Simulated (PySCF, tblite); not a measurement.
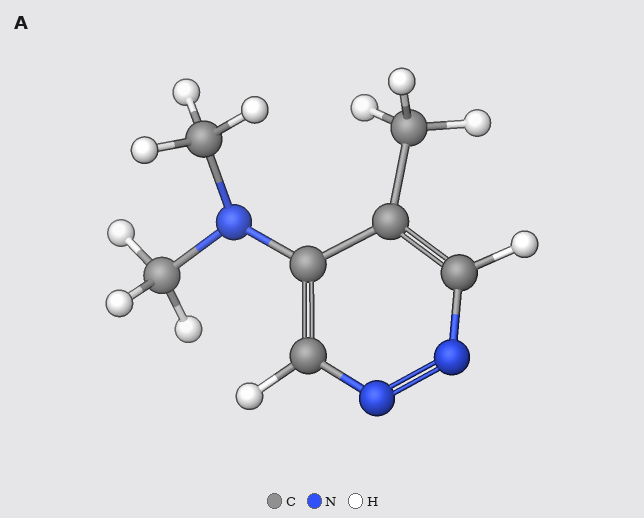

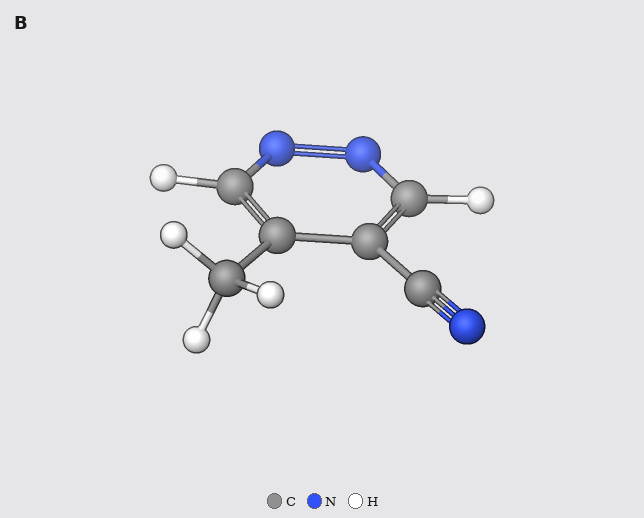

Two related species, optimised with GFN2-xTB; properties computed with PySCF 2.14.0. Both: charge 0, singlet.

Question: Identify both.

Answer: A is C7H11N3 (Cc1cnncc1N(C)C), B is C6H5N3 (Cc1cnncc1C#N).

Compare them. With PBE0/pcSseg-1: dipole moment (D), HOMO–LUMO gap (eV), HOMO energy (Kohn–Sham orbital) (eV).

| quantity | A | B |
| --- | --- | --- |
| dipole moment (D) | 6.06 | 3.16 |
| HOMO–LUMO gap (eV) | 5.39 | 4.70 |
| HOMO energy (Kohn–Sham orbital) (eV) | −6.17 | −7.24 |

Each is one conformer, and GFN2-xTB frequency runs at these geometries show minima.

Of two of the runs behind this (PBE0/pcSseg-1 NMR shielding; inputs of 14 to 21 atoms), the shorter needed 41 s of wall time and the longer 47 s, on one thread (processor not recorded).
